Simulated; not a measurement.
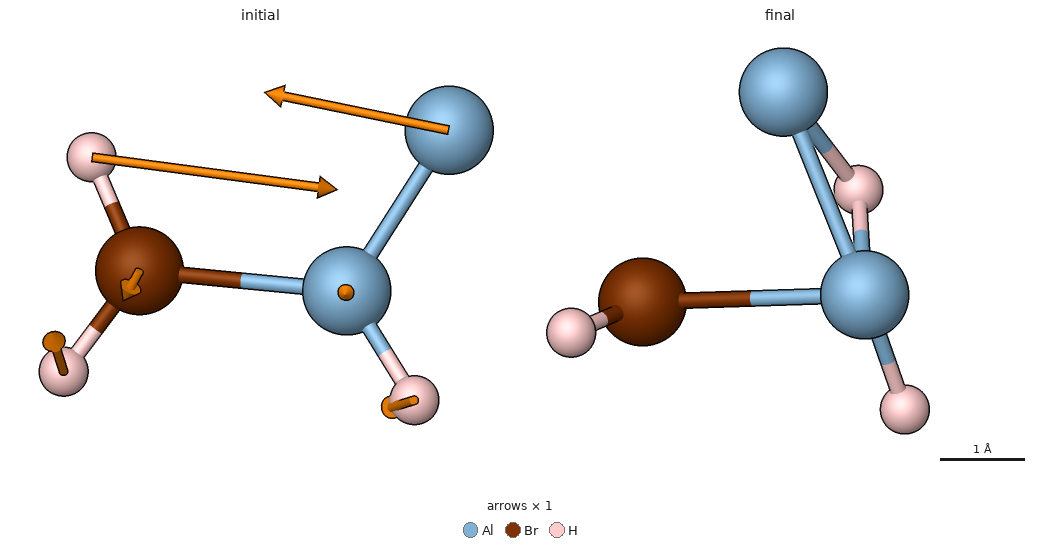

The structure of Al₂H₃Br before (left) and after (right) a relaxation, at one scale. The orange arrows give the displacements, at their true length.

Style: ball-and-stick. Shown at a tilt.

Theory: RKS PBE-D4/def2-SVP. (force threshold 0.03 eV/Å; at most 250 steps)

**Describe what moved and what it gained.**

The atom that moves furthest after the best rigid fit is an H atom (2.97 Å). By element the largest moves are H 2.97 Å, Al 2.26 Å, Br 0.50 Å. Among the contacts that change: Al–H 4.452 → 1.919 Å, Al–H 3.612 → 1.812 Å, Br–H 1.510 → 2.903 Å, Al–Al 2.276 → 2.607 Å. Bonds break: Br–H (1.51 → 2.90 Å). Bond angles that change, for instance: Al–Al–Br 116.6° → 71.2°, Al–Al–H 113.9° → 150.8°, Br–Al–H 129.5° → 92.6°. Among other motions, groups turn about Al–Br by about 95°. After 33 accepted moves (35 points after the start) the energy has fallen by 5.545 eV. The largest force component goes from 3.1 to 0.023 eV/Å. The line search rejected the trial steps at points 13, 32 of the run, counted from 0. The forces were under the threshold at step 15 (counted from 0), but the run went on from there. Cost: 58 s on 2 threads of Arm Neoverse V1, with other jobs on the host.
